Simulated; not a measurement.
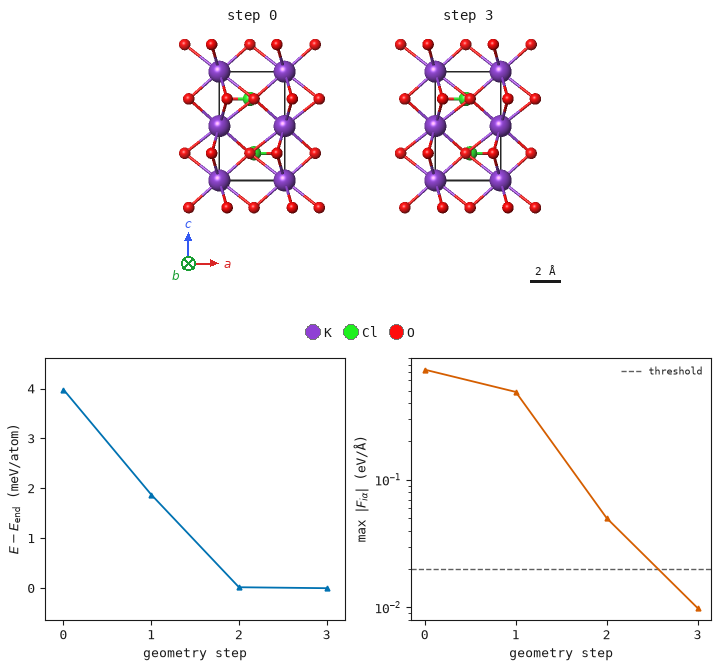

First and last geometry of a relaxation of crystalline KClO2 (set up in Cmcm), with the history of the run. A ball-and-stick model of the cell of the calculation, seen along the b axis.

Method: DFT, PBE, plane-wave PAW, default files, scalar-relativistic. Settings: plane-wave cutoff 420 eV; k-point mesh 8 × 8 × 5; occupations fermi dirac; smearing width 0.05 eV; no spin polarisation; atoms relaxed in a fixed cell; force threshold 0.02 eV/Å; at most 60 steps.

Did the run converge, and what did it change?

It converged. The largest moves, 0.027 Å, are those of O atoms. By element the largest moves are O 0.027 Å, Cl 0.006 Å. K stays in place. The cell stays as it was. Some distances before and after: Cl–O 1.565 → 1.588 Å, K–O 2.812 → 2.803 Å. The space group stays Cmcm (No. 63). After 3 geometry steps the energy has fallen by 4.0 meV per atom. Largest force component: 0.73 eV/Å at the start, 0.0099 eV/Å at the end.

Cost: the run behind this (8 atoms in its input) took 1.9 min (wall time) on one thread of Arm Neoverse N1, with a peak memory of 0.55 GiB. The host was shared, and the program was a development build.
